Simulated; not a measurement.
Geometry relaxation of Zr₃Os (part 1 of 2)

Zr₃Os (P4/mmm, 4 atoms in the cell), computed with DFT, PBE, plane waves, PAW, no spin polarisation.

The structure was made by swapping elements on the sites of another compound; it need not be a known phase. Some settings of this run were made unusual or wrong on purpose. Figures and captions count atoms from 1; the log counts them from 0 in places.

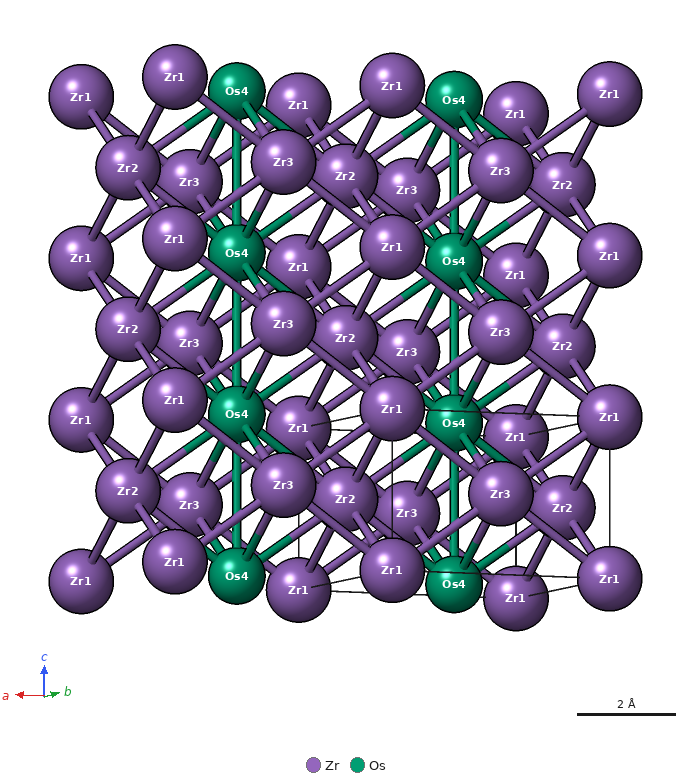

*The input geometry (ball-and-stick view of the cell of the calculation, repeated 2 × 1 × 3, seen at an oblique angle; atoms are numbered from 1 in the order of the input).*

**Input**
```yaml
crystal:
  lattice:
    - [4.8506565934, 0.0, 0.0]
    - [0.0, 4.8506565934, 0.0]
    - [0.0, 0.0, 3.3246717127]
  atoms:
    - { symbol: Zr, position: [0.0, 0.0, 0.0] }
    - { symbol: Zr, position: [0.0, 0.5, 0.5] }
    - { symbol: Zr, position: [0.5, 0.0, 0.5] }
    - { symbol: Os, position: [0.5, 0.5, 0.0] }
basis:
  ecutwfc: 420
kpoints:
  mp_grid: { grid: [10, 9, 15] }
hamiltonian:
  xc: pbe
scf:
  occupations: { method: gaussian, width: 0.1 }
  max_iter: 50
output:
  forces: true
  eigenvalues: true
  stress: true
relax:
  adjacent_minimum: "off"
  f_tol: 0.01
  max_steps: 80
  cell: { stress_tol: 0.05 }
```

Hardware: 1 thread of Intel Xeon (Granite Rapids), 192 GiB of memory available, shared host.

Run as:
```bash
dft run input.yaml --threads 1 --pin off --max-ram 2560MiB --backend cpu --events-out ev --progress --plain --runs-dir out
```

**The program's output**
```
Warning: crystal.symmetry: narrowed to the stabiliser of the k-point mesh — unitary ops 16 → 8; excluded 8 operations that carry a point of the 10×9×15 mesh (shift [0, 0, 0]) off the mesh (the run samples exactly the mesh kpoints.mp_grid names, as under crystal.symmetry.detect: false, and its converged state has the mesh's symmetry, not the crystal's; ε∞, the Born charges and the force constants of a linear response (`dielectric:` by the response, `phonons.method: dfpt`) are averaged over those of the crystal's operations that the state keeps within a tolerance, where `mesh_tensors`, `unaveraged_element` or `gamma_mean_max_change_ev_ang2` stands beside them; a row that `dielectric.field_direction` solves alone is averaged likewise, with nothing beside; a Γ-centred mesh of equal divisions is mapped onto itself by every operation and keeps the whole group, as does a half-shifted one under kpoints.further_shifts: images)
The last accepted step is kept in [file] (removed where the run ends without a failure and the disk answers)
Engine: dft, x86_64-unknown-linux-gnu
Pseudopotentials: kind: paw
Pseudopotential: Zr, paw, valence charge 12, recommended cutoff 420 eV (normal), Zr.paw
Pseudopotential: Os, paw, valence charge 16, recommended cutoff 420 eV (normal), Os.paw
Functional definition: PBE
  parameter kappa = 0.804
  parameter beta = 0.06672455060314922
  exchange = pbe_x(kappa = kappa, mu = beta*pi^2/3)
  correlation = pbe_c(beta = beta)
Crystal: 4 atoms, lattice volume = 78.226 Å³
Basis set: ecut = 420 eV, 1511 PW (Γ), exchange–correlation on 72×72×48 points (8 copies of the dense FFT grid, shifted against one another)
Bands: 32, of which v1, the nominal top of the filled ones, is band 26 counted from 1 (25 counted from 0)
Symmetry: 8 space group operations
k-points: 240 of 1350
Non-local potential: Zr, projectors of the file, l = 0: 3, l = 1: 2, l = 2: 2, l = 3: 2
Non-local potential: Os, projectors of the file, l = 0: 3, l = 1: 2, l = 2: 2, l = 3: 1
PAW form: soft (Blöchl's): semilocal exchange-correlation on the pseudo side does not see the compensation charge
PAW one-centre angular grid: Zr, 590 points (default); XC on 64 Gauss nodes
PAW one-centre angular grid: Os, 590 points (default); XC on 64 Gauss nodes
Initial density: superposition of atomic densities (neutral atoms: chi_scale 0, normalization atom), corrected by the library's trained network
Initial wavefunctions: pseudopotential atomic-orbital guess
Functional: x = pbe(κ = 0.804, μ = 0.2195149727645171), c = pbe(β = 0.06672455060314922)
SCF iter   1: F=—  HF=-23936.632590 eV  |F-HF|=—  |Δ(HF+E_count)|=         —  Δρ=3.99e-3  dr2=2.09e-2  ethr=1.77e-3  ⟨swp⟩=3.3  Hψ=24427  notcnv=0
preconditioner: auto → Kerker (q_TF=auto, 2.549 Å⁻¹)  [metal: Δε(μ)=0.005 eV  Ē_g=3.711 eV  σ=0.100 eV  W_gap=0.03  n_scr=18 (ndim 8)  ℏωp=18.8 eV  f_vac=0.000  D(μ)=5.34/eV (n_scr^D=62)]
SCF iter   2: F=—  HF=-23936.632260 eV  |F-HF|=—  |Δ(HF+E_count)|=   3.30e-4  Δρ=2.19e-3  dr2=5.88e-3  ethr=4.01e-5  ⟨swp⟩=1.6  Hψ=9964  notcnv=0
SCF iter   3: F=—  HF=-23936.631631 eV  |F-HF|=—  |Δ(HF+E_count)|=   6.29e-4  Δρ=3.34e-4  dr2=8.32e-5  ethr=1.13e-5  ⟨swp⟩=2.0  Hψ=9077  notcnv=0
SCF iter   4: F=—  HF=-23936.631620 eV  |F-HF|=—  |Δ(HF+E_count)|=   1.13e-5  Δρ=6.02e-5  dr2=2.23e-6  ethr=1.60e-7  ⟨swp⟩=2.5  Hψ=12250  notcnv=0
SCF iter   5: F=—  HF=-23936.631620 eV  |F-HF|=—  |Δ(HF+E_count)|=   5.88e-8  Δρ=1.74e-5  dr2=1.86e-7  ethr=4.29e-9  ⟨swp⟩=2.1  Hψ=12489  notcnv=0
SCF iter   6: F=-23936.631620 eV  HF=-23936.631620 eV  |F-HF|=9.97e-10  |Δ(HF+E_count)|=   6.18e-9  Δρ=3.12e-6  dr2=7.06e-9  ethr=1.92e-10  ⟨swp⟩=5.8  Hψ=24454  notcnv=0
SCF 1 converged in 6 iterations: F = -23936.631620 eV  dr2 = 7.06e-9
  greatest PAW one-centre occupation: 1.000 electrons in one spin orbital (limit 2), on the Os atom at site 3 (counted from 0), in its partial waves of l = 0
relax step   1: F+E_penalty+E_count = -23936.63161979 eV  Δ(F+E_penalty+E_count) = +0.000e0 eV  max|allowed force component| = 1.189e-28 eV/Å  Δτ_max = 0.0000 Å  P = +0.326 GPa  Ω = 78.226 Å³  (6 SCF iters, dr2 threshold 1.00e-7 eV, accepted)
Crystal: 4 atoms, lattice volume = 78.823 Å³
Basis set: ecut = 420 eV, 1535 PW (Γ), exchange–correlation on 72×72×48 points (8 copies of the dense FFT grid, shifted against one another)
Initial density: handed on by an earlier stage of this run
Initial wavefunctions: those handed on with the density
iter 1 solved again at ethr=1.08e-5 eV; its pass at ethr=3.10e-3 eV (dr2=5.60e-3 eV) is discarded
SCF iter   1: F=—  HF=-23936.631717 eV  |F-HF|=—  |Δ(HF+E_count)|=         —  Δρ=1.60e-3  dr2=5.87e-3  ethr=1.08e-5  ⟨swp⟩=2.0  Hψ=35326  notcnv=0
preconditioner: auto → Kerker (q_TF=auto, 2.546 Å⁻¹)  [metal: Δε(μ)=0.004 eV  Ē_g=3.697 eV  σ=0.100 eV  W_gap=0.02  n_scr=18 (ndim 8)  ℏωp=18.7 eV  f_vac=0.000  D(μ)=5.43/eV (n_scr^D=62)]
SCF iter   2: F=—  HF=-23936.631293 eV  |F-HF|=—  |Δ(HF+E_count)|=   4.24e-4  Δρ=7.68e-4  dr2=1.41e-3  ethr=1.08e-5  ⟨swp⟩=1.0  Hψ=7680  notcnv=0
SCF iter   3: F=—  HF=-23936.631152 eV  |F-HF|=—  |Δ(HF+E_count)|=   1.42e-4  Δρ=9.75e-5  dr2=1.39e-5  ethr=2.71e-6  ⟨swp⟩=1.7  Hψ=7986  notcnv=0
SCF iter   4: F=—  HF=-23936.631139 eV  |F-HF|=—  |Δ(HF+E_count)|=   1.26e-5  Δρ=1.56e-5  dr2=1.97e-7  ethr=2.67e-8  ⟨swp⟩=2.0  Hψ=10049  notcnv=0
iter 5 did not close the SCF: its close was put off for the readings that it lacked (scf_convergence_deferred on its scf_iter line)
SCF iter   5: F=-23936.631139 eV  HF=-23936.631139 eV  |F-HF|=1.69e-9  |Δ(HF+E_count)|=   2.64e-8  Δρ=2.76e-6  dr2=6.05e-9  ethr=3.80e-10  ⟨swp⟩=2.0  Hψ=10601  notcnv=0
SCF iter   6: F=-23936.631139 eV  HF=-23936.631139 eV  |F-HF|=1.09e-10  |Δ(HF+E_count)|=  5.02e-10  Δρ=6.50e-7  dr2=3.57e-10  ethr=1.16e-11  ⟨swp⟩=1.6  Hψ=21600  notcnv=0
SCF 2 converged in 6 iterations: F = -23936.631139 eV  dr2 = 3.57e-10
relax step   2: F+E_penalty+E_count = -23936.63113910 eV  Δ(F+E_penalty+E_count) = +4.807e-4 eV  max|allowed force component| = 3.629e-29 eV/Å  Δτ_max = 0.0000 Å  P = -0.674 GPa  Ω = 78.823 Å³  energy of the carried Pulay correction = -1.260e-4 eV  (6 SCF iters, dr2 threshold 4.00e-7 eV, rejected (line search))
Crystal: 4 atoms, lattice volume = 78.417 Å³
iter 1 solved again at ethr=5.25e-6 eV; its pass at ethr=3.10e-3 eV (dr2=2.73e-3 eV) is discarded
SCF iter   1: F=—  HF=-23936.632347 eV  |F-HF|=—  |Δ(HF+E_count)|=         —  Δρ=1.07e-3  dr2=2.74e-3  ethr=5.25e-6  ⟨swp⟩=2.6  Hψ=35742  notcnv=0
preconditioner: auto → Kerker (q_TF=auto, 2.548 Å⁻¹)  [metal: Δε(μ)=0.004 eV  Ē_g=3.708 eV  σ=0.100 eV  W_gap=0.02  n_scr=18 (ndim 8)  ℏωp=18.8 eV  f_vac=0.000  D(μ)=5.39/eV (n_scr^D=62)]
SCF iter   2: F=—  HF=-23936.632148 eV  |F-HF|=—  |Δ(HF+E_count)|=   1.99e-4  Δρ=4.95e-4  dr2=6.32e-4  ethr=5.25e-6  ⟨swp⟩=1.0  Hψ=7680  notcnv=0
SCF iter   3: F=—  HF=-23936.632081 eV  |F-HF|=—  |Δ(HF+E_count)|=   6.74e-5  Δρ=6.61e-5  dr2=9.24e-6  ethr=1.22e-6  ⟨swp⟩=1.6  Hψ=7922  notcnv=0
SCF iter   4: F=—  HF=-23936.632068 eV  |F-HF|=—  |Δ(HF+E_count)|=   1.27e-5  Δρ=1.14e-5  dr2=1.05e-7  ethr=1.78e-8  ⟨swp⟩=1.7  Hψ=8402  notcnv=0
SCF iter   5: F=—  HF=-23936.632070 eV  |F-HF|=—  |Δ(HF+E_count)|=   2.18e-6  Δρ=2.42e-6  dr2=6.46e-9  ethr=2.01e-10  ⟨swp⟩=2.0  Hψ=12072  notcnv=0
SCF iter   6: F=—  HF=-23936.632070 eV  |F-HF|=—  |Δ(HF+E_count)|=  9.31e-10  Δρ=5.68e-7  dr2=2.61e-10  ethr=1.24e-11  ⟨swp⟩=2.0  Hψ=11274  notcnv=0
SCF iter   7: F=-23936.632070 eV  HF=-23936.632070 eV  |F-HF|=7.28e-12  |Δ(HF+E_count)|=  2.18e-11  Δρ=9.50e-8  dr2=9.02e-12  ethr=1.00e-12  ⟨swp⟩=4.0  Hψ=27374  notcnv=0
SCF 3 converged in 7 iterations: F = -23936.632070 eV  dr2 = 9.02e-12
relax step   3: F+E_penalty+E_count = -23936.63206994 eV  Δ(F+E_penalty+E_count) = -4.502e-4 eV  max|allowed force component| = 3.629e-29 eV/Å  Δτ_max = 0.0000 Å  P = +0.010 GPa  Ω = 78.417 Å³  energy of the carried Pulay correction = -4.104e-5 eV  (7 SCF iters, accepted)
Crystal: 4 atoms, lattice volume = 78.426 Å³
iter 1 solved again at ethr=7.75e-9 eV; its pass at ethr=3.10e-3 eV (dr2=4.03e-6 eV) is discarded
SCF iter   1: F=—  HF=-23936.632092 eV  |F-HF|=—  |Δ(HF+E_count)|=         —  Δρ=7.79e-5  dr2=3.10e-6  ethr=7.75e-9  ⟨swp⟩=2.9  Hψ=37452  notcnv=0
preconditioner: auto → Kerker (q_TF=auto, 2.548 Å⁻¹)  [metal: Δε(μ)=0.005 eV  Ē_g=3.712 eV  σ=0.100 eV  W_gap=0.03  n_scr=18 (ndim 8)  ℏωp=18.8 eV  f_vac=0.000  D(μ)=5.39/eV (n_scr^D=62)]
SCF iter   2: F=—  HF=-23936.632083 eV  |F-HF|=—  |Δ(HF+E_count)|=   9.27e-6  Δρ=4.43e-5  dr2=9.75e-7  ethr=5.97e-9  ⟨swp⟩=1.0  Hψ=7680  notcnv=0
SCF iter   3: F=—  HF=-23936.632083 eV  |F-HF|=—  |Δ(HF+E_count)|=   6.31e-8  Δρ=5.37e-6  dr2=1.82e-8  ethr=1.87e-9  ⟨swp⟩=1.4  Hψ=7929  notcnv=0
iter 4 did not close the SCF: its close was put off for the readings that it lacked (scf_convergence_deferred on its scf_iter line)
SCF iter   4: F=-23936.632083 eV  HF=-23936.632083 eV  |F-HF|=2.55e-11  |Δ(HF+E_count)|=   1.99e-9  Δρ=1.13e-6  dr2=6.44e-10  ethr=3.50e-11  ⟨swp⟩=1.4  Hψ=8260  notcnv=0
iter 5 did not close the SCF: its close was put off for the readings that it lacked (scf_convergence_deferred on its scf_iter line)
SCF iter   5: F=-23936.632083 eV  HF=-23936.632083 eV  |F-HF|=7.28e-12  |Δ(HF+E_count)|=  3.64e-11  Δρ=2.25e-7  dr2=3.62e-11  ethr=1.24e-12  ⟨swp⟩=2.1  Hψ=12552  notcnv=0
SCF iter   6: F=-23936.632083 eV  HF=-23936.632083 eV  |F-HF|=0.00e0  |Δ(HF+E_count)|=    0.00e0  Δρ=4.10e-8  dr2=1.63e-12  ethr=1.00e-12  ⟨swp⟩=1.4  Hψ=16646  notcnv=0
SCF 4 converged in 6 iterations: F = -23936.632083 eV  dr2 = 1.63e-12
relax step   4: F+E_penalty+E_count = -23936.63208284 eV  Δ(F+E_penalty+E_count) = -1.290e-5 eV  max|allowed force component| = 4.023e-29 eV/Å  Δτ_max = 0.0000 Å  P = -0.001 GPa  Ω = 78.426 Å³  energy of the carried Pulay correction = -4.332e-5 eV  (6 SCF iters, dr2 threshold 1.11e-8 eV, accepted)
Initial wavefunctions: pseudopotential atomic-orbital guess (no wavefunctions were taken with the density)
iter 1 solved again at ethr=1.84e-8 eV; its pass at ethr=3.10e-3 eV (dr2=9.55e-6 eV) is discarded
SCF iter   1: F=—  HF=-23936.632133 eV  |F-HF|=—  |Δ(HF+E_count)|=         —  Δρ=3.74e-5  dr2=2.70e-8  ethr=1.84e-8  ⟨swp⟩=3.1  Hψ=47327  notcnv=0
preconditioner: auto → Kerker (q_TF=auto, 2.548 Å⁻¹)  [metal: Δε(μ)=0.006 eV  Ē_g=3.712 eV  σ=0.100 eV  W_gap=0.03  n_scr=18 (ndim 8)  ℏωp=18.8 eV  f_vac=0.000  D(μ)=5.39/eV (n_scr^D=62)]
SCF iter   2: F=—  HF=-23936.632126 eV  |F-HF|=—  |Δ(HF+E_count)|=   7.26e-6  Δρ=1.90e-5  dr2=6.83e-9  ethr=5.19e-11  ⟨swp⟩=2.7  Hψ=14725  notcnv=0
SCF iter   3: F=—  HF=-23936.632127 eV  |F-HF|=—  |Δ(HF+E_count)|=   7.18e-7  Δρ=3.47e-7  dr2=4.36e-11  ethr=1.31e-11  ⟨swp⟩=1.1  Hψ=7836  notcnv=0
iter 4 did not close the SCF: its close was put off for the readings that it lacked (scf_convergence_deferred on its scf_iter line)
SCF iter   4: F=-23936.632127 eV  HF=-23936.632127 eV  |F-HF|=1.46e-11  |Δ(HF+E_count)|=  8.73e-11  Δρ=1.12e-7  dr2=5.02e-12  ethr=1.00e-12  ⟨swp⟩=1.0  Hψ=7680  notcnv=0
iter 5 did not close the SCF: its close was put off for the readings that it lacked (scf_convergence_deferred on its scf_iter line)
SCF iter   5: F=-23936.632127 eV  HF=-23936.632127 eV  |F-HF|=3.64e-12  |Δ(HF+E_count)|=  1.09e-11  Δρ=1.29e-8  dr2=9.28e-14  ethr=1.00e-12  ⟨swp⟩=1.0  Hψ=7680  notcnv=0
iter 6 did not close the SCF: its close was put off for the readings that it lacked (scf_convergence_deferred on its scf_iter line)
SCF iter   6: F=-23936.632127 eV  HF=-23936.632127 eV  |F-HF|=3.64e-12  |Δ(HF+E_count)|=  7.28e-12  Δρ=4.22e-9  dr2=6.43e-15  ethr=1.00e-12  ⟨swp⟩=1.0  Hψ=7680  notcnv=0
iter 7 did not close the SCF: its close was put off for the readings that it lacked (scf_convergence_deferred on its scf_iter line)
SCF iter   7: F=-23936.632127 eV  HF=-23936.632127 eV  |F-HF|=1.46e-11  |Δ(HF+E_count)|=  1.46e-11  Δρ=6.99e-10  dr2=4.11e-16  ethr=1.00e-12  ⟨swp⟩=1.0  Hψ=7680  notcnv=0
SCF iter   8: F=-23936.632127 eV  HF=-23936.632127 eV  |F-HF|=0.00e0  |Δ(HF+E_count)|=  7.28e-12  Δρ=1.75e-10  dr2=1.29e-17  ethr=1.00e-12  ⟨swp⟩=1.1  Hψ=16352  notcnv=0
SCF 5 converged in 8 iterations: F = -23936.632127 eV  dr2 = 1.29e-17
relax step   5: F+E_penalty+E_count = -23936.63212681 eV  Δ(F+E_penalty+E_count) = -4.397e-5 eV  max|allowed force component| = 2.840e-29 eV/Å  Δτ_max = 0.0000 Å  P = -0.001 GPa  Ω = 78.426 Å³  stress off target by 7.39e-3 GPa  SCF on the basis re-selected at this cell (its energy is not comparable with the rows above)  (8 SCF iters)
```

Cost: the run behind this (4 atoms in its input) took 79 s (wall time) on one thread of Intel Xeon 6975P-C (Granite Rapids). The machine was shared with other jobs. The program was a development build.
